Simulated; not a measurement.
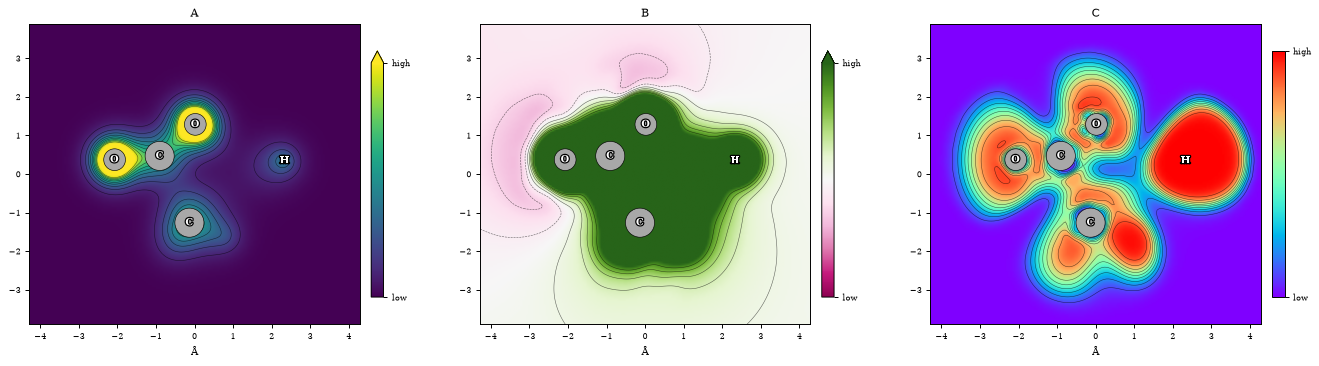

H3Si···CH3···CO2: 3 fields on the plane of atoms O6, C7 and O8, with unlabelled colour scales. Grey discs cover the atomic cores.

A transition-state structure; geometry: PBE0-D4/def2-TZVP.

Method: RKS PBE0-D4/def2-TZVPP.

Match the panels to the quantities (electron density, electron localisation function and electrostatic potential).

Answer. Panel A: electron density. Panel B: electrostatic potential (strongly positive close to the atoms, with negative regions outside electron-rich atoms). Panel C: electron localisation function. From the grid: C2···C7 (1.90 Å): the density falls to about 0.72 e/Å³ on the way; the ELF peaks at about 0.80 between the atoms. C–O (1.17 Å): the density is about 3.7 e/Å³ at the midpoint; the ELF peaks at about 0.85 between the atoms (a multiple bond).

A run of the PBE0-D4/def2-TZVPP calculation behind this (11 atoms in its input) took 3.3 s of wall time on 4 threads of Arm Neoverse V1. The host was shared, so the time is rough. The program was a development build.
